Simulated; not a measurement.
# The potential across 1T-SnSe₂ under Ga₂Se₂

1T-SnSe₂ under Ga₂Se₂ between vacuum on both sides (PBE-D3(BJ), 12 × 12 k-points in the plane). The curve is the electrostatic potential energy of an electron, averaged over planes parallel to the surface; zero is the valence edge.

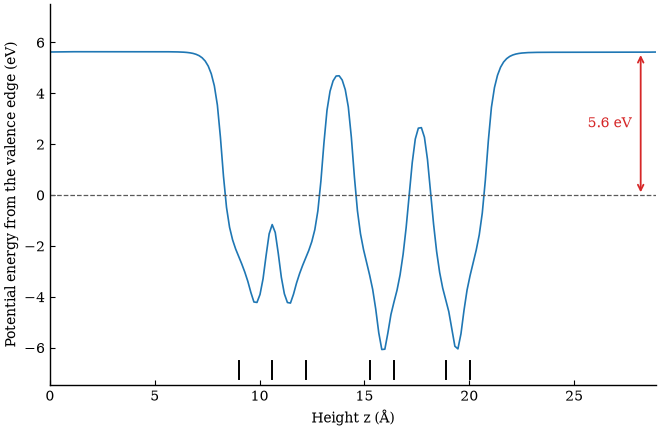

Away from the layers the potential is flat, and its height above the valence edge is the ionisation energy: 5.6 eV on both faces. The ticks at the foot mark the seven atomic layers, 11.0 Å from the first to the last. Near the atoms the curve depends on how their cores are smoothed; only its flat parts count here. PBE puts the valence edge too high as a rule, so measured ionisation energies tend to be larger. Both sheets share one cell in the plane, so at least one of them is strained.

Values given without a source come from calculations.

Run time: 53 s on 4 threads of Intel Xeon at 2.50GHz (Skylake/Cascade Lake), shared host (SCF, bands and DOS, PBE-D3(BJ), Ga2SnSe4, 7 atoms, k-mesh 12×12×1, cutoff 420 eV).
